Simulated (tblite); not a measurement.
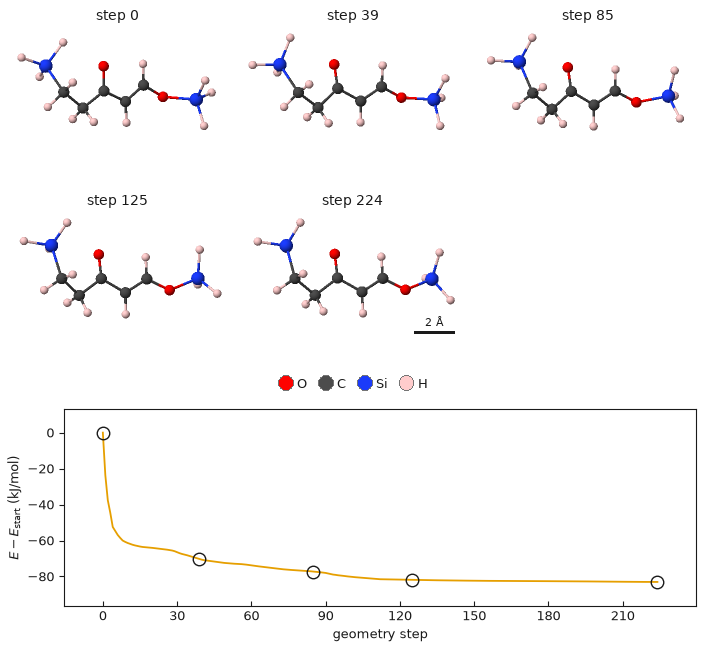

Frames of a relaxation of C5H12O2Si2, marked on the history of the run. The picture is a ball-and-stick view, seen at a tilt.

Method: tblite, GFN2-xTB geometry optimisation, gas phase. 

Q: What happens along the run?

A: An H atom moves most after the best rigid fit: 1.15 Å. Largest moves by element: H 1.15 Å, O 1.09 Å, C 0.69 Å, Si 0.38 Å. Among the contacts that change: O–Si 2.898 → 2.516 Å, O–Si 1.720 → 1.642 Å, C–Si 1.855 → 1.913 Å, C–O 1.378 → 1.322 Å. Bond angles that change, for instance: O–Si–H 114.0° → 98.9°, C–O–Si 125.8° → 133.2°, C–C–C 123.6° → 116.4°. Among other motions, groups turn about C–O by about 80°, O–Si by about 60°, C–C by about 25°. Over 224 geometry steps the energy falls by 83.0 kJ/mol. Cost: 1.8 s on 1 thread of Arm Neoverse V2, with other jobs on the host. From step 0 to 39: an H atom moves most (0.55 Å), energy −70.3 kJ/mol. From step 39 to 85: an H atom moves most (0.52 Å), energy −6.96 kJ/mol. From step 85 to 125: an H atom moves most (0.61 Å), energy −4.61 kJ/mol. From step 125 to 224: an H atom moves most (0.62 Å), energy −1.17 kJ/mol.
